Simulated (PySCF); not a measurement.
**CSe: single-point calculation**

- system: CSe, multiplicity 3
- method: PBE0/cc-pVTZ, UKS (PySCF 2.14.0)

The geometry is that of the parent species in another charge or spin state. The geometry comes from this level: PBE0-D4/def2-TZVP.

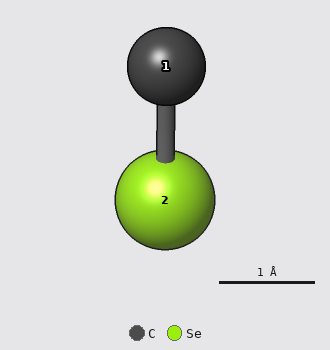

The structure as given in the input (ball-and-stick view, seen at an oblique angle; atoms are numbered from 1 in the order of the input).

Key numbers

```tsv
quantity	value
outcome	converged
total energy	−2439.174263 hartree
basis functions	73
⟨S²⟩	2.051
dipole moment	0.33 D
hardware	1 thread of Arm Neoverse V2, 24 GiB of memory available, shared host
wall time	11 s
peak memory	0.35 GiB
```

The input (run.py)
```python
from pyscf import gto, dft

mol = gto.M(
    atom='''
C        0.000000       0.000000      -0.008520
Se       0.000000       0.000000       1.662780
''',
    spin=2,
    verbose=3,
    charge=0,
    basis='cc-pvtz',
    max_memory=1860,
)

mf = dft.UKS(mol)
mf.xc = 'pbe0'
mf.grids.level = 5
mf.conv_tol = 1e-10
mf.kernel()
if not mf.converged:
    mf = mf.newton().run(mf.mo_coeff, mf.mo_occ)

energy = mf.e_tot
print('E(%s) = %.9f' % ('PBE0', energy))
```

Launched with:
```bash
OMP_NUM_THREADS=1 python run.py
```

What the program printed
```
WARN: HOMO -0.115615295403155 >= LUMO -0.290241528157013

WARN: HOMO -0.211388036193756 >= LUMO -0.226170113282522

converged SCF energy = -2439.17426253914  <S^2> = 2.0505705  2S+1 = 3.0335263
E(PBE0) = -2439.174262539
```
